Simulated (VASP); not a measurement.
# Band-edge properties of BiSb, part 2 of 3

The runs below take BiSb at its given cell and follow the band edges through several levels. The cell is generated by rule, not measured, and may not be a known phase.

VASP 6.6.1, plane waves and PAW; the level of theory is named at each step.

So far. Step 3 (Bands on a dense mesh): Of the bands kept, 3 cross the Fermi level on this path.

The structure was built from a prototype and need not be the compound's stable phase.

**4. Bands with spin-orbit coupling**

This step: PBE, spin-orbit coupling; plane waves and PAW (Sb, Bi_d); invented cell (VASP 6.6.1).

Spin-orbit coupling can split and shift the band edges, more so for heavy elements, so the bands are solved again with spinors.

INCAR reads:

```
SYSTEM = BiSb
PREC = Accurate
ENCUT = 400
EDIFF = 1E-06
NELM = 100
ISMEAR = 0
SIGMA = 0.02
LREAL = .FALSE.
ALGO = Normal
GGA = PE
LNONCOLLINEAR = .TRUE.
MAGMOM = 0 0 0 0 0 0
NBANDS = 32
GGA_COMPAT = .FALSE.
LASPH = .TRUE.
LSORBIT = .TRUE.
LORBIT = 11
LWAVE = .FALSE.
LCHARG = .FALSE.
KPAR = 4
ISIF = 2
```

POSCAR reads:

```
BiSb
1.0
    0.0000000000      3.1500000000      3.1500000000
    3.1500000000      0.0000000000      3.1500000000
    3.1500000000      3.1500000000      0.0000000000
Sb Bi
1 1
Direct
    0.0000000000      0.0000000000      0.0000000000
    0.5000000000      0.5000000000      0.5000000000
```

KPOINTS reads:

```
Automatic mesh
0
Gamma
8 8 8
0 0 0
```

KPOINTS_OPT reads:

```
Line mode
16
Line-mode
Reciprocal
  0.00000000   0.00000000   0.00000000 GAMMA
  0.50000000   0.00000000   0.50000000 X

  0.50000000   0.00000000   0.50000000 X
  0.50000000   0.25000000   0.75000000 W

  0.50000000   0.25000000   0.75000000 W
  0.37500000   0.37500000   0.75000000 K

  0.37500000   0.37500000   0.75000000 K
  0.00000000   0.00000000   0.00000000 GAMMA

  0.00000000   0.00000000   0.00000000 GAMMA
  0.50000000   0.50000000   0.50000000 L

  0.50000000   0.50000000   0.50000000 L
  0.62500000   0.25000000   0.62500000 U

  0.62500000   0.25000000   0.62500000 U
  0.50000000   0.25000000   0.75000000 W

  0.50000000   0.25000000   0.75000000 W
  0.50000000   0.50000000   0.50000000 L

  0.50000000   0.50000000   0.50000000 L
  0.37500000   0.37500000   0.75000000 K

  0.62500000   0.25000000   0.62500000 U
  0.50000000   0.00000000   0.50000000 X
```

Potentials, in the order of the species: Sb and Bi_d (PBE family, release 64).

Run with:

```sh
mpirun -np 4 vasp_ncl
```

The program printed:

```text
[... set-up lines as in an earlier step ...]
 entering main loop
       N       E                     dE             d eps       ncg     rms          rms(c)
DAV:   1     0.175511323276E+03    0.17551E+03   -0.80610E+03  1872   0.105E+03
DAV:   2     0.787913638945E+01   -0.16763E+03   -0.16295E+03  1984   0.328E+02
DAV:   3    -0.815220936295E+01   -0.16031E+02   -0.15803E+02  2352   0.117E+02
DAV:   4    -0.873743732380E+01   -0.58523E+00   -0.58386E+00  2224   0.250E+01
DAV:   5    -0.876001326742E+01   -0.22576E-01   -0.22574E-01  2664   0.450E+00    0.231E+00
DAV:   6    -0.875250057668E+01    0.75127E-02   -0.32469E-02  2536   0.134E+00    0.136E+00
DAV:   7    -0.875392009388E+01   -0.14195E-02   -0.74584E-03  2488   0.482E-01    0.888E-01
DAV:   8    -0.875466004748E+01   -0.73995E-03   -0.72098E-04  2584   0.192E-01    0.212E-01
DAV:   9    -0.875485964426E+01   -0.19960E-03   -0.28956E-04  2144   0.149E-01    0.329E-02
DAV:  10    -0.875486234469E+01   -0.27004E-05   -0.23677E-05  2184   0.416E-02    0.148E-02
DAV:  11    -0.875486456513E+01   -0.22204E-05   -0.83328E-06  1832   0.169E-02    0.791E-03
DAV:  12    -0.875486504164E+01   -0.47651E-06   -0.67154E-07  1584   0.927E-03
   1 F= -.87548650E+01 E0= -.87546871E+01  d E =-.355849E-03  mag=     0.0000    -0.0000    -0.0000
 Start KPOINTS_OPT (optional k-point list driver)
k-point batch [1-29\160]
       N       E                     dE             ncg
DAV:   1     0.133887411915E+04   -0.98858E+04     1856
DAV:   2    -0.361862941667E+04   -0.49575E+04     1960
DAV:   3    -0.408713788209E+04   -0.46851E+03     2456
DAV:   4    -0.410260127544E+04   -0.15463E+02     2264
DAV:   5    -0.410319124668E+04   -0.58997E+00     2640
DAV:   6    -0.410320821696E+04   -0.16970E-01     2552
DAV:   7    -0.410320854688E+04   -0.32992E-03     2648
DAV:   8    -0.410320855396E+04   -0.70826E-05     2400
DAV:   9    -0.410320855412E+04   -0.16243E-06     1440
[...]
k-point batch [146-160\160]
       N       E                     dE             ncg
DAV:   1     0.764375456436E+04   -0.77259E+04      960
DAV:   2     0.507882377400E+04   -0.25649E+04      960
DAV:   3     0.484741153738E+04   -0.23141E+03     1280
DAV:   4     0.483990683088E+04   -0.75047E+01     1232
DAV:   5     0.483967746429E+04   -0.22937E+00     1344
DAV:   6     0.483966915979E+04   -0.83045E-02     1360
DAV:   7     0.483966904454E+04   -0.11525E-03     1368
DAV:   8     0.483966904084E+04   -0.36978E-05     1240
DAV:   9     0.483966904076E+04   -0.78027E-07      824
```

The job ended after 63 s (4 MPI ranks of Intel Xeon 6975P-C (Granite Rapids), shared host; peak memory 1.3 GiB).

From OUTCAR (step 4):

```text
The static configuration has the point symmetry O_h .

 Found     29 irreducible k-points:

   k-points           NKPTS =     29   k-points in BZ     NKDIM =     29   number of bands    NBANDS=     32

   NELECT =      20.0000    total number of electrons

 E-fermi :   6.9809

 k-point     1 :       0.0000    0.0000    0.0000
  band No.  band energies     occupation
    ...
     16       4.6091      1.00000
     17       6.0708      1.00000
     18       6.0708      1.00000
     19       6.0708      1.00000
     20       6.0708      1.00000
     21       9.2546      0.00000
     22       9.2546      0.00000
     23      11.0301      0.00000
     24      11.0301      0.00000
     25      11.0301      0.00000
    ...

 k-point     2 :       0.1250    0.0000    0.0000
  band No.  band energies     occupation
    ...
     16       4.7695      1.00000
     17       6.1079      1.00000
     18       6.1079      1.00000
     19       6.2322      1.00000
     20       6.2322      1.00000
     21       8.7817      0.00000
     22       8.7817      0.00000
     23      10.2886      0.00000
     24      10.2886      0.00000
     25      10.3266      0.00000
    ...

  Total        1.1986166      1.1986166      1.1986166      0.0000000     -0.0000000      0.0000000
  in kB       30.7205665     30.7205665     30.7205665      0.0000000     -0.0000000      0.0000000
  external PRESSURE =      30.7205665 kB  Pullay stress =       0.0000000 kB

 POSITION                                       TOTAL-FORCE (eV/Angst)
 -----------------------------------------------------------------------------------
      0.00000      0.00000      0.00000        -0.000000     -0.000000     -0.000000
      3.15000      3.15000      3.15000         0.000000      0.000000      0.000000
 -----------------------------------------------------------------------------------
    total drift:                                0.000000      0.000000      0.000000

  FREE ENERGIE OF THE ION-ELECTRON SYSTEM (eV)
  ---------------------------------------------------
  free  energy   TOTEN  =        -8.7548650416 eV

  energy  without entropy=       -8.7545091922  energy(sigma->0) =       -8.75468712

 Spin-Orbit-Coupling matrix elements
 Ion:    1  E_soc:     -0.1553898
 Ion:    2  E_soc:     -1.5851736

 total charge
# of ion       s       p       d       tot
------------------------------------------
    1        1.205   1.177   0.027   2.409
    2        1.542   1.302   9.933  12.777
--------------------------------------------------
tot          2.747   2.478   9.960  15.185

 magnetization (x)
# of ion       s       p       d       tot
------------------------------------------
    1       -0.000  -0.000   0.000  -0.000
    2        0.000   0.000  -0.000   0.000
--------------------------------------------------
tot          0.000  -0.000  -0.000   0.000

 magnetization (y)
# of ion       s       p       d       tot
------------------------------------------
    1        0.000  -0.000   0.000   0.000
    2       -0.000   0.000  -0.000  -0.000
--------------------------------------------------
tot          0.000  -0.000  -0.000  -0.000

 magnetization (z)
# of ion       s       p       d       tot
------------------------------------------
    1       -0.000   0.000   0.000  -0.000
    2        0.000  -0.000   0.000   0.000
--------------------------------------------------
tot          0.000  -0.000   0.000   0.000

[... 7 parts as in an earlier step ...]

[... 5 further parts left out ...]
```

LASPH is switched on together with spin-orbit coupling, so the change from the scalar run holds both.

Numbers from this step:

| Property | Result |
| --- | --- |
| bands | 32 |
| irreducible k-points | 29 |
| free energy (TOTEN) | -8.755 eV |
| energy at zero smearing | -8.755 eV |
| Fermi energy | 6.981 eV |
| pressure | 3.072 GPa |

The spin moment in the PAW sphere vanishes on all atoms.

On-site spin-orbit energy by atom:

```csv
atom,on-site spin-orbit energy (eV)
Sb1,-0.16
Bi2,-1.59
```

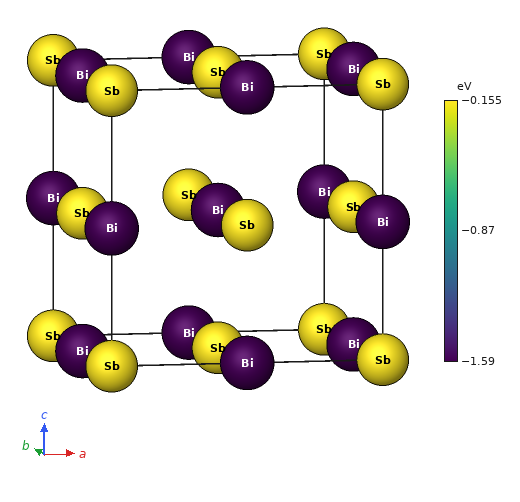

Atoms coloured by on-site spin-orbit energy. Some periodic images of atoms are drawn too.

Electronic bands along the path, in eV, zero at the Fermi level; # counts the bands kept:

```csv
point,#5,#6,#7,#8,#9,#10,#11,#12
Γ,-0.91,-0.91,-0.91,-0.91,2.27,2.27,4.05,4.05
X,-3.66,-3.66,-2.87,-2.87,2.61,2.61,4.59,4.59
W,-4.31,-4.31,0.19,0.19,0.47,0.47,5.36,5.36
K,-2.96,-2.96,-2.22,-2.22,3.01,3.01,4.05,4.05
Γ,-0.91,-0.91,-0.91,-0.91,2.27,2.27,4.05,4.05
L,-0.57,-0.57,-0.04,-0.04,0.01,0.01,0.45,0.45
U,-2.96,-2.96,-2.22,-2.22,3.01,3.01,4.05,4.05
W,-4.31,-4.31,0.19,0.19,0.47,0.47,5.36,5.36
L,-0.57,-0.57,-0.04,-0.04,0.01,0.01,0.45,0.45
K,-2.96,-2.96,-2.22,-2.22,3.01,3.01,4.05,4.05
jump to U,-2.96,-2.96,-2.22,-2.22,3.01,3.01,4.05,4.05
X,-3.66,-3.66,-2.87,-2.87,2.61,2.61,4.59,4.59
```

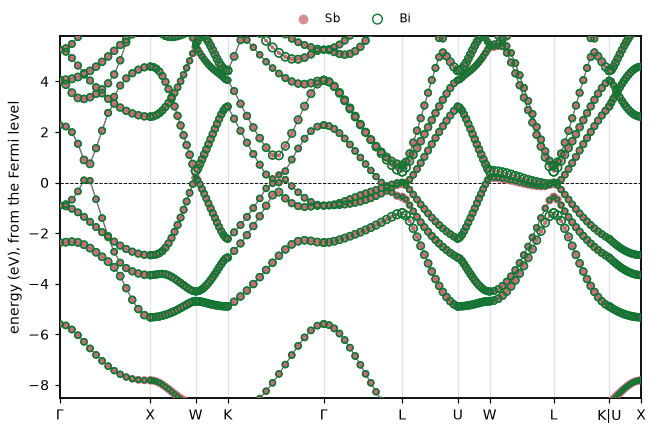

Electronic bands along the path; dots are coloured as in the legend, and their area grows with the weight.

**5. Orbitals for bands with HSE06, ENCUT 400**

This step: PBE; plane waves and PAW (Sb, Bi_d); invented cell (VASP 6.6.1).

The hybrid starts from PBE orbitals, which saves many expensive cycles.

INCAR reads:

```
SYSTEM = BiSb
PREC = Accurate
ENCUT = 400
EDIFF = 1E-05
NELM = 100
ISMEAR = 0
SIGMA = 0.02
LREAL = .FALSE.
ALGO = Normal
GGA = PE
NBANDS = 16
LORBIT = 11
LWAVE = .TRUE.
LCHARG = .FALSE.
KPAR = 4
```

POSCAR is that of step 4.

KPOINTS reads:

```
Automatic mesh
0
Gamma
4 4 4
0 0 0
```

Run with:

```sh
mpirun -np 4 vasp_std
```

The program printed:

```text
[... set-up lines as in an earlier step ...]
 entering main loop
       N       E                     dE             d eps       ncg     rms          rms(c)
DAV:   1     0.136929912706E+03    0.13693E+03   -0.82982E+03   256   0.101E+03
DAV:   2    -0.105984703315E+00   -0.13704E+03   -0.13546E+03   304   0.298E+02
DAV:   3    -0.775831796985E+01   -0.76523E+01   -0.76457E+01   328   0.791E+01
DAV:   4    -0.794587895918E+01   -0.18756E+00   -0.18754E+00   360   0.145E+01
DAV:   5    -0.795394132753E+01   -0.80624E-02   -0.80623E-02   312   0.250E+00    0.203E+00
DAV:   6    -0.793652182078E+01    0.17420E-01   -0.68599E-02   368   0.196E+00    0.115E+00
DAV:   7    -0.793923879727E+01   -0.27170E-02   -0.12653E-02   344   0.809E-01    0.540E-01
DAV:   8    -0.794049546857E+01   -0.12567E-02   -0.60874E-03   328   0.479E-01    0.154E-01
DAV:   9    -0.793992043310E+01    0.57504E-03   -0.22556E-03   344   0.312E-01    0.393E-02
DAV:  10    -0.793993702282E+01   -0.16590E-04   -0.17168E-04   368   0.114E-01    0.266E-02
DAV:  11    -0.793993381694E+01    0.32059E-05   -0.27262E-05   304   0.290E-02
   1 F= -.79399338E+01 E0= -.79393785E+01  d E =-.111065E-02
 writing wavefunctions
```

It took 2.8 s on 4 MPI ranks; peak memory 0.59 GiB; 7.7 s of CPU time.

OUTCAR, selected parts (step 5):

```text
   k-points           NKPTS =      8   k-points in BZ     NKDIM =      8   number of bands    NBANDS=     16

   NELECT =      20.0000    total number of electrons

 E-fermi :   6.8529

 k-point     1 :       0.0000    0.0000    0.0000
  band No.  band energies     occupation
    ...
      6      -5.8622      2.00000
      7       1.3329      2.00000
      8       5.6260      2.00000
      9       5.6260      2.00000
     10       5.6260      2.00000
     11      10.4454      0.00000
     12      10.4454      0.00000
     13      10.4454      0.00000
     14      12.2728      0.00000
     15      12.2728      0.00000
    ...

  Total        0.7237690      0.7237690      0.7237690     -0.0000000     -0.0000000      0.0000000
  in kB       18.5502124     18.5502124     18.5502124     -0.0000000     -0.0000000      0.0000000
  external PRESSURE =      18.5502124 kB  Pullay stress =       0.0000000 kB

 POSITION                                       TOTAL-FORCE (eV/Angst)
 -----------------------------------------------------------------------------------
      0.00000      0.00000      0.00000         0.000000      0.000000     -0.000000
      3.15000      3.15000      3.15000        -0.000000     -0.000000      0.000000
 -----------------------------------------------------------------------------------
    total drift:                                0.000000      0.000000      0.000000

  FREE ENERGIE OF THE ION-ELECTRON SYSTEM (eV)
  ---------------------------------------------------
  free  energy   TOTEN  =        -7.9399338169 eV

  energy  without entropy=       -7.9388231643  energy(sigma->0) =       -7.93937849

[... 6 parts as in an earlier step ...]

[... 10 further parts left out ...]
```

Numbers from this step:

```yaml
scf_cycles: 11
bands: 16
irreducible_k_points: 8
free_energy_toten: -7.940 eV
energy_at_zero_smearing: -7.939 eV
fermi_energy: 6.853 eV
pressure: 1.855 GPa
```

The run ends at a pressure of 1.86 GPa.

**6. Bands with HSE06, ENCUT 400**

This step: HSE06; plane waves and PAW (Sb, Bi_d); invented cell (VASP 6.6.1).

A quarter of screened exact exchange corrects much of the semilocal gap error; its cost forces a coarser mesh.

INCAR reads:

```
SYSTEM = BiSb
PREC = Accurate
ENCUT = 400
EDIFF = 1E-06
NELM = 100
ISMEAR = 0
SIGMA = 0.02
LREAL = .FALSE.
ALGO = Normal
LHFCALC = .TRUE.
AEXX = 0.25
GGA = PE
HFSCREEN = 0.2
LASPH = .TRUE.
NBANDS = 16
PRECFOCK = Fast
LORBIT = 11
LWAVE = .FALSE.
LCHARG = .FALSE.
KPAR = 4
ISIF = 2
```

POSCAR is that of step 5.

KPOINTS is that of step 5.

Edit KPOINTS_OPT of step 4 so:

```diff
@@ -1,3 +1,3 @@
 Line mode
-16
+8
 Line-mode
```

The run starts from files that an earlier step left in the folder.

Run with:

```sh
mpirun -np 4 vasp_std
```

The program printed:

```text
[banner, memory and clock lines left out]
running    4 mpi-ranks, on    1 nodes
[...]
LDA part: xc-table for (Slater+PW92), standard interpolation
 found WAVECAR, reading the header
 POSCAR, INCAR and KPOINTS ok, starting setup
[...]
reading WAVECAR
 the WAVECAR file was read successfully
 initial charge from wavefunction
 entering main loop
       N       E                     dE             d eps       ncg     rms          rms(c)
DAV:   1    -0.956849796046E+01   -0.95685E+01   -0.17803E+00   256   0.907E+00    0.150E+01
DAV:   2    -0.957870719233E+01   -0.10209E-01   -0.44402E-02   336   0.143E+00    0.957E+00
DAV:   3    -0.957837944839E+01    0.32774E-03   -0.17381E-03   312   0.209E-01    0.588E+00
DAV:   4    -0.957814245485E+01    0.23699E-03   -0.23898E-04   312   0.954E-02    0.349E+00
DAV:   5    -0.957806267643E+01    0.79778E-04   -0.95664E-05   336   0.513E-02    0.207E+00
DAV:   6    -0.957804759160E+01    0.15085E-04   -0.34697E-05   320   0.302E-02    0.123E+00
DAV:   7    -0.957804841781E+01   -0.82621E-06   -0.90830E-06   304   0.190E-02
   1 F= -.95780484E+01 E0= -.95776958E+01  d E =-.705250E-03
 Start KPOINTS_OPT (optional k-point list driver)
k-point batch [1-8\80]
       N       E                     dE             ncg
DAV:   1     0.791553929700E+02   -0.22620E+04      256
DAV:   2    -0.126876043454E+04   -0.13479E+04      272
DAV:   3    -0.136306887378E+04   -0.94308E+02      352
DAV:   4    -0.136585337893E+04   -0.27845E+01      344
DAV:   5    -0.136594559549E+04   -0.92217E-01      352
DAV:   6    -0.136595054649E+04   -0.49510E-02      368
DAV:   7    -0.136595060587E+04   -0.59379E-04      328
DAV:   8    -0.136595060651E+04   -0.63845E-06      256
k-point batch [9-16\80]
|                     _     ____    _    _    _____     _                     |
|                    | |   |  _ \  | |  | |  / ____|   | |                    |
|                    | |   | |_) | | |  | | | |  __    | |                    |
|                    |_|   |  _ <  | |  | | | | |_ |   |_|                    |
|                     _    | |_) | | |__| | | |__| |    _                     |
|                    (_)   |____/   \____/   \_____|   (_)                    |
|                                                                             |
|                                                                             |
|     internal error in CHECK_GEN_LAYOUT: G-vectors changed at ik:16 old:     |
|     1144 new: 1143                                                          |
|                                                                             |
|     If you are not a developer, you should not encounter this problem.      |
|     Please submit a bug report.                                             |
|                                                                             |

|                     _     ____    _    _    _____     _                     |
|                    | |   |  _ \  | |  | |  / ____|   | |                    |
|                    | |   | |_) | | |  | | | |  __    | |                    |
|                    |_|   |  _ <  | |  | | | | |_ |   |_|                    |
|                     _    | |_) | | |__| | | |__| |    _                     |
|                    (_)   |____/   \____/   \_____|   (_)                    |
|                                                                             |
|                                                                             |
|     internal error in CHECK_GEN_LAYOUT: G-vectors changed at ik:16 old:     |
|     1144 new: 1143                                                          |
|                                                                             |
|     If you are not a developer, you should not encounter this problem.      |
|     Please submit a bug report.                                             |
|                                                                             |

|                     _     ____    _    _    _____     _                     |
|                    | |   |  _ \  | |  | |  / ____|   | |                    |
|                    | |   | |_) | | |  | | | |  __    | |                    |
|                    |_|   |  _ <  | |  | | | | |_ |   |_|                    |
|                     _    | |_) | | |__| | | |__| |    _                     |
|                    (_)   |____/   \____/   \_____|   (_)                    |
|                                                                             |
|                                                                             |
|     internal error in CHECK_GEN_LAYOUT: G-vectors changed at ik:16 old:     |
|     1144 new: 1143                                                          |
|                                                                             |
|     If you are not a developer, you should not encounter this problem.      |
|     Please submit a bug report.                                             |
|                                                                             |

|                     _     ____    _    _    _____     _                     |
|                    | |   |  _ \  | |  | |  / ____|   | |                    |
|                    | |   | |_) | | |  | | | |  __    | |                    |
|                    |_|   |  _ <  | |  | | | | |_ |   |_|                    |
|                     _    | |_) | | |__| | | |__| |    _                     |
|                    (_)   |____/   \____/   \_____|   (_)                    |
|                                                                             |
|                                                                             |
|     internal error in CHECK_GEN_LAYOUT: G-vectors changed at ik:16 old:     |
|     1144 new: 1143                                                          |
|                                                                             |
|     If you are not a developer, you should not encounter this problem.      |
|     Please submit a bug report.                                             |
|                                                                             |

1
1
1
1
```

Wall time 41 s (4 MPI ranks).

The run ended with an error.

VASP's message: “internal error in CHECK_GEN_LAYOUT: G-vectors changed at ik:16 old: 1144 new: 1143”. No number of this run is used.

(Continued in part 3 of 3.)

[Lines on the potential files, build, host, timing and source positions are cut from VASP's logs without a mark.]

[Logs are printed without paths, hosts, clocks, repeated set-up lines and the standing remarks that a program may print on its own settings, such as how far it seeks lower states.]

[Hosts, paths, dates, database ids (printed as entryN), source tags and the programs' standing remarks are cut or masked in the printed files.]

[In band tables of VASP the shares of atoms and orbitals are scaled to a sum of 1 inside the atoms' spheres.]
